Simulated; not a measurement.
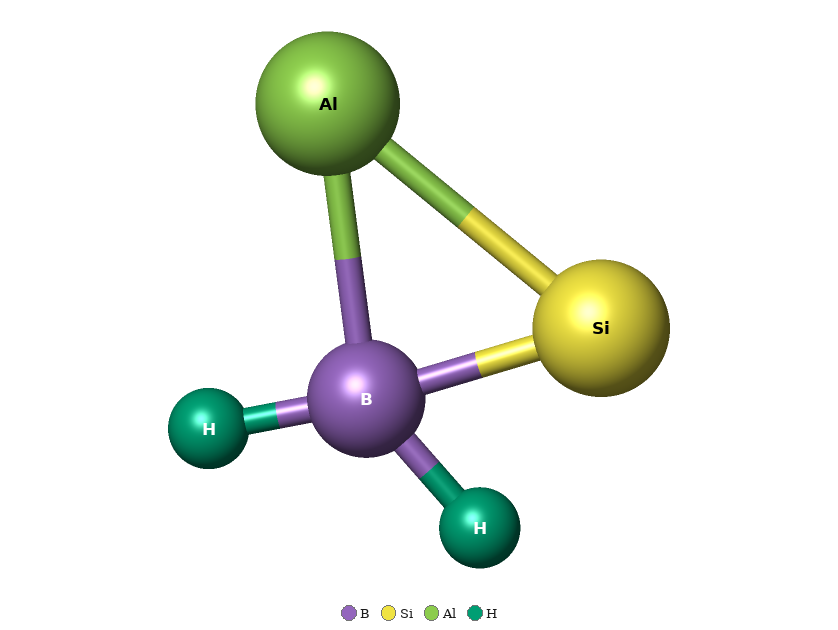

Rendered structure (ball-and-stick style).

The computed structure is the end point of a PBE0-D4/def2-TZVP optimisation. No frequency run is at hand to confirm it as a minimum.

Description:

Formula AlBH2Si. The point group is Cs. All atoms lie on one plane.

The parts below concern this one geometry. Atoms keep their numbers from picture to picture.

Geometry

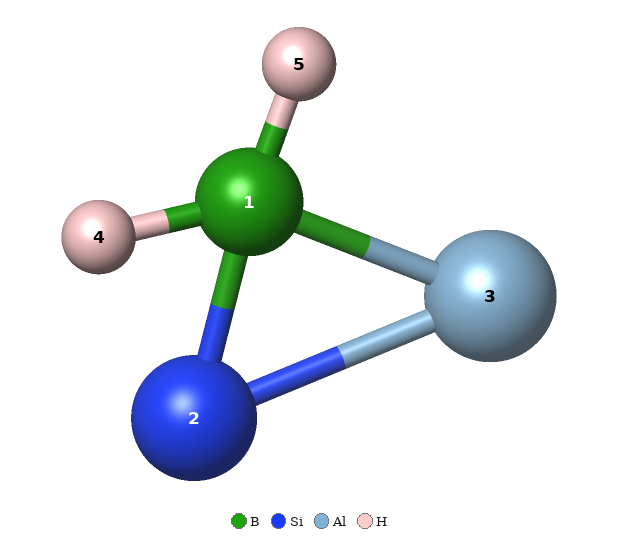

The atoms are numbered. No frequency run is at hand to confirm it as a minimum.

Question: Which bond is the longest?

Answer: Si2–Al3, 2.618 Å.

Electronic properties

No frequency run is at hand to confirm it as a minimum. Properties computed with RKS PBE0-D4/def2-TZVPP.

What does the calculation give?

- HOMO energy (Kohn–Sham orbital): −6.43 eV
- LUMO energy (Kohn–Sham orbital): −3.07 eV
- HOMO–LUMO gap: 3.36 eV

Dipole moment

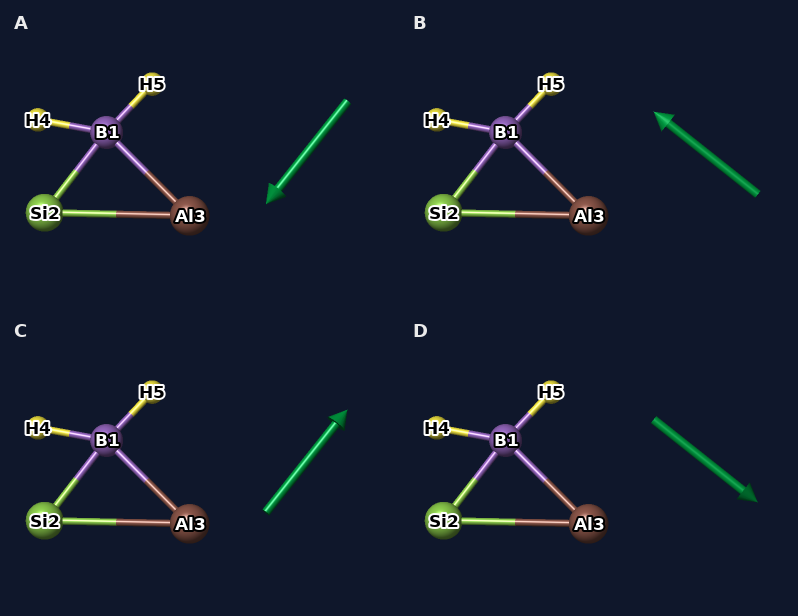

The same molecule four times, each with an arrow. No frequency run is at hand to confirm it as a minimum. Method: RKS PBE0-D4/def2-TZVP.

Question: Which arrow points along the dipole moment, from the negative to the positive end?

Answer: C. The dipole moment is 0.46 D; it points from the side of Si2 to the side of H5 (the outermost atoms at the two ends).

Charges

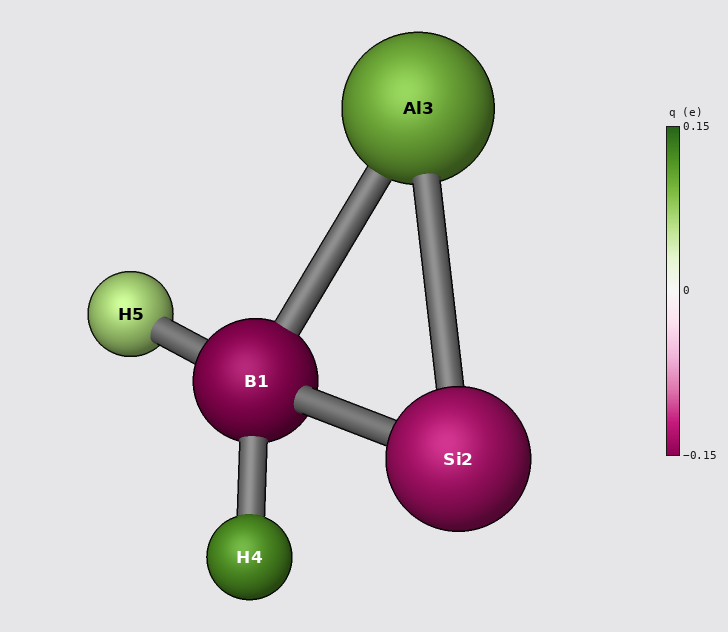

Atoms are coloured by their Mulliken charges. No frequency run is at hand to confirm it as a minimum. Level of theory: RKS PBE0-D4/def2-TZVP.

Question: Which atom carries the highest charge (most positive or least negative)?

Answer: H4 (0.12 e).

Question: And the lowest?

Answer: B1 (−0.15 e).

List the Mulliken charges.

| atom | value (e) |
| --- | --- |
| B1 | −0.15 |
| Si2 | −0.13 |
| Al3 | 0.10 |
| H4 | 0.12 |
| H5 | 0.07 |

Mulliken values depend strongly on the basis set and can even reverse the polarity of a bond.

Wall times with 5 atoms in the input: PBE0-D4/def2-TZVPP, 2.2 s; PBE0-D4/def2-TZVP, 15 s. They ran on 2 threads of Arm Neoverse V1. Launch command: `dft run in.yaml --threads 2 --pin off --events-out ev --progress --plain --max-ram 4352MiB`. This isn't a like-for-like benchmark. The hosts were shared with other jobs. The program was a development build.
